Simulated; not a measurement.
A series of calculations on H$_{2}$CS$_{2}$O

## 1. Relaxation

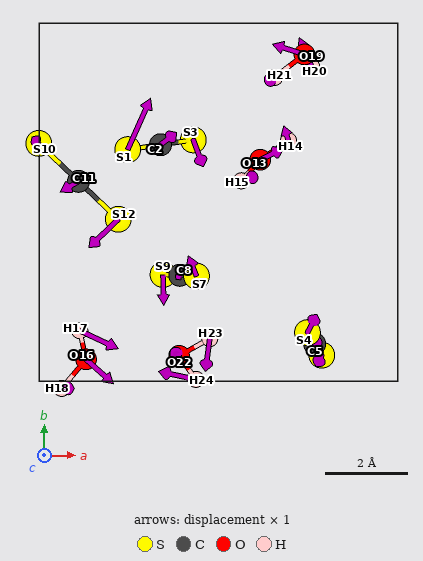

This is a relaxation of an amorphous cell of composition H₂CS₂O. The starting structure is drawn; purple arrows show the displacements, at their true length.

A ball-and-stick model of the cell of the calculation, seen along the c axis.

The cell holds 4 CS2 + 4 H2O. The run prepares the start of a later molecular dynamics calculation, from a guessed geometry.

Method: DFT PBE-D3(BJ), scalar-relativistic, plane waves, PAW. (plane-wave cutoff 420 eV; k-point mesh 1 × 1 × 1; occupations fermi dirac; smearing width 0.05 eV; no spin polarisation; atoms relaxed in a fixed cell; force threshold 0.3 eV/Å; at most 15 steps)

Q: Describe the change and its energy.

A: Over 11 accepted moves (12 points after the start) the energy falls by 1.341 eV per cell of the calculation. The largest force component goes from 0.43 to 0.22 eV/Å. The line search rejected the trial step at point 10 of the run, counted from 0. An S atom moves most: 1.45 Å roughly along [1 3 1]. Largest moves by element: S 1.45 Å, H 1.18 Å, O 0.93 Å, C 0.76 Å. The cell doesn't change. Among the contacts that change: H–O 0.969 → 0.977 Å, C–S 1.561 → 1.569 Å. Among the angles between lasting bonds that change: H–O–H 104.0° → 106.6°.

Limits of the set-up: the program's low-accuracy preset was used.

## 2. Dynamics

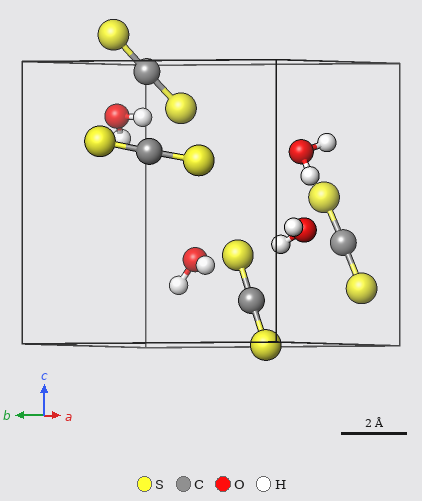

Starting frame of a dynamics run of a periodic cell with 4 CS2 + 4 H2O at 0.925 g/cm³. A ball-and-stick model of the simulation cell, seen from a free direction.

Method: DFT PBE-D3(BJ), scalar-relativistic, plane waves, PAW.

Input file:
```yaml
accuracy: low
crystal:
  lattice:
    - [8.776383, 0.0, 0.0]
    - [0.0, 8.776383, 0.0]
    - [0.0, 0.0, 8.776383]
  atoms:
    - { symbol: S, position: [0.31138895, 0.79238665, 1.09767219] }
    - { symbol: C, position: [0.38411754, 0.69604838, 0.96742137] }
    - { symbol: S, position: [0.45817109, 0.59780512, 0.83767216] }
    - { symbol: S, position: [0.77507521, 0.18855498, 0.52413001] }
    - { symbol: C, position: [0.77450066, 0.11236074, 0.36311696] }
    - { symbol: S, position: [0.77273462, 0.03970819, 0.20070168] }
    - { symbol: S, position: [0.41460587, 0.35286146, 0.31510047] }
    - { symbol: C, position: [0.38045085, 0.28276055, 0.15389917] }
    - { symbol: S, position: [0.34709599, 0.2099399, -0.00455573] }
    - { symbol: S, position: [-0.02184075, 0.68351966, 0.71490696] }
    - { symbol: C, position: [0.05605559, 0.5271793, 0.67911509] }
    - { symbol: S, position: [0.13663895, 0.37196612, 0.64735584] }
    - { symbol: O, position: [0.68432186, 0.65165989, 0.30514841] }
    - { symbol: H, position: [0.68134127, 0.71559798, 0.21459362] }
    - { symbol: H, position: [0.60714028, 0.57425032, 0.28409432] }
    - { symbol: O, position: [0.20871494, -0.00833947, 0.39940109] }
    - { symbol: H, position: [0.22215156, 0.09026367, 0.34948107] }
    - { symbol: H, position: [0.09902995, -0.01973181, 0.40767597] }
    - { symbol: O, position: [0.64820612, 0.9421202, 0.81472845] }
    - { symbol: H, position: [0.72438849, 0.96173522, 0.73681798] }
    - { symbol: H, position: [0.63065435, 0.83265924, 0.80967567] }
    - { symbol: O, position: [0.37342502, 0.08321229, 0.67937741] }
    - { symbol: H, position: [0.46307606, 0.02606584, 0.71268714] }
    - { symbol: H, position: [0.33088334, 0.02796537, 0.59299242] }
basis:
  ecutwfc: 420.0
kpoints:
  mp_grid: { grid: [1, 1, 1] }
hamiltonian:
  xc: pbe
  dispersion: d3bj
scf:
  occupations: { method: fermi_dirac, width: 0.05 }
  lower_state_search: "off"
md:
  timestep: 0.5
  n_steps: 150
  ensemble: nvt_langevin
  temperature: 400.0
  initial_velocities: maxwell_boltzmann
  seed: 850596
  friction: 0.02
  masses: [{ species: H, mass: 2.014 }]
```

Command:
```bash
dft run input.yaml --threads 1 --pin off --max-ram 3072MiB --backend cpu --events-out ev --progress --plain --runs-dir out
```

Q: Predict how the run goes.

A: Over the second half the temperature averages 364 K (spread ±40 K). The potential energy in the second half lies on average 33.7 meV per atom above the first frame. Root-mean-square distances from the starting positions over the second half, with the common drift of all atoms taken out: H 0.63 Å, O 0.42 Å, S 0.22 Å, C 0.18 Å. The heavy atoms stay within a fraction of a molecule's size of their starting places; so short a run doesn't tell a liquid from a solid.

Along the run (each row but the first and the last is the mean over the interval that it begins):

| time (fs) | potential energy (meV/atom) | T (K) |
| --- | --- | --- |
| 0.0 | 0.0 | 383 |
| 12.5 | 26.1 | 353 |
| 25.0 | 27.4 | 440 |
| 37.5 | 32.4 | 409 |
| 50.0 | 35.1 | 339 |
| 62.5 | 33.8 | 344 |
| 75.0 | 29.2 | 343 |

The paths of the atoms:

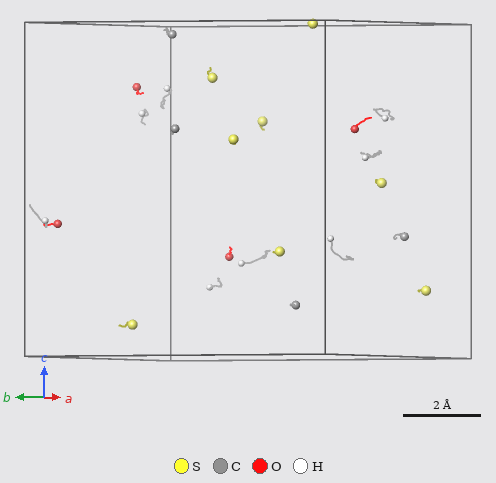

Limits of the set-up: the program's low-accuracy preset was used; masses were changed (H 2.014 u), which shifts the vibrations.

## 3. Dynamics

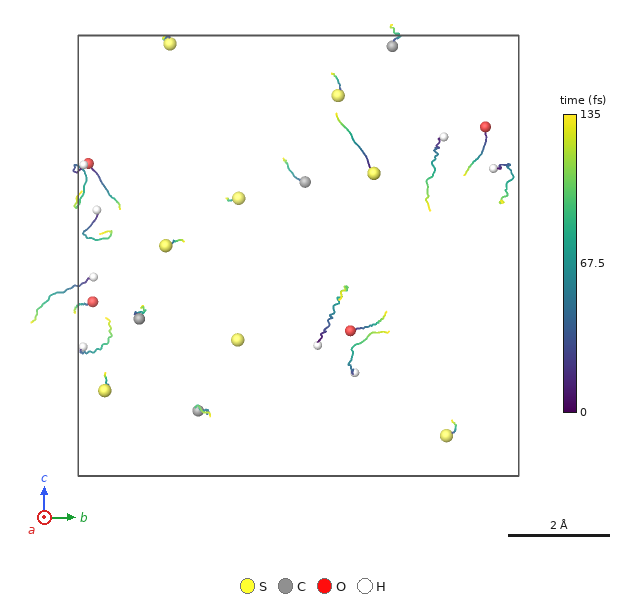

First-principles dynamics of a periodic cell with 4 CS2 + 4 H2O at 0.925 g/cm³, 135 fs long. It starts from the last geometry of an earlier run, with fresh velocities. Lines trace each atom's path, coloured by time; spheres stand at the starting positions. Seen along the a axis in the simulation cell.

Computed with an electronic-structure code, DFT PBE-D3(BJ), scalar-relativistic, plane waves, PAW. Settings: plane-wave cutoff 420 eV; k-point mesh 1 × 1 × 1; Fermi-Dirac smearing 0.05 eV; low-accuracy preset; Nosé-Hoover thermostat (NVT); set temperature 400 K; time step 0.5 fs; H given the mass 2.014 u; thermostat time 50.0 fs.

Question: Describe the motion.

Answer: In the second half of the run the atoms are, in the root-mean-square, this far from where they began (common drift taken out): H 0.95 Å, O 0.81 Å, S 0.57 Å, C 0.46 Å. The heavy atoms stay within a fraction of a molecule's size of their starting places; so short a run doesn't tell a liquid from a solid.

Limits of the set-up: the program's low-accuracy preset was used; masses were changed (H 2.014 u), which shifts the vibrations.

Wall times with 24 atoms in the input: PBE-D3(BJ) relaxation, 54 s; PBE-D3(BJ) dynamics run (2 runs), 7.5 to 13 min each. They ran on one thread (processor not recorded). This isn't a like-for-like benchmark. The program was a development build.
